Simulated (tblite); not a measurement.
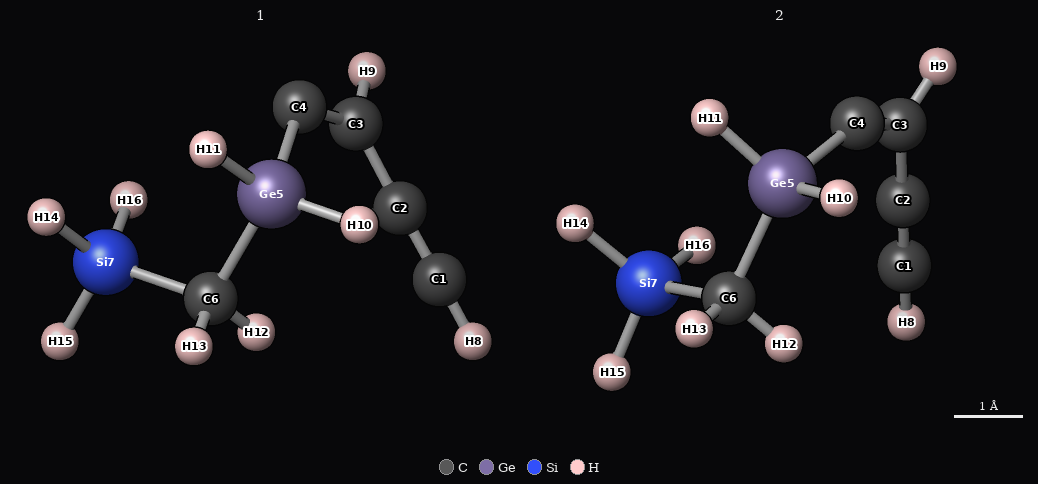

Two geometries of C5H9GeSi (multiplicity 2), drawn at one scale. One is the start of a relaxation, the other its converged end. Style: ball-and-stick. Shown at a tilt.

Method: GFN2-xTB geometry optimisation, gas phase in tblite. 

Which of the two is the end point?

Structure 2 is the relaxed one. After 164 geometry steps the energy has fallen by 0.275 eV. H8 moves most after the best rigid fit: 1.95 Å. Largest moves by element: H 1.95 Å, C 1.26 Å, Si 0.51 Å, Ge 0.35 Å. Among the contacts that change: C4–Ge5 1.946 → 1.891 Å, Ge5–H11 1.548 → 1.505 Å, Ge5–H10 1.545 → 1.510 Å, Ge5–C6 1.952 → 1.987 Å. Bond angles that change, for instance: C3–C4–Ge5 123.5° → 148.7°, C4–Ge5–C6 110.1° → 115.1°, C2–C3–H9 118.7° → 114.4°. Among other motions, groups turn about C4–Ge5 by about 55°.

Cost: the GFN2-xTB geometry optimisation behind this (16 atoms in its input) took 1 s of wall time on one thread of Arm Neoverse V2, with a peak memory of 0.18 GiB. The host was shared with other jobs.
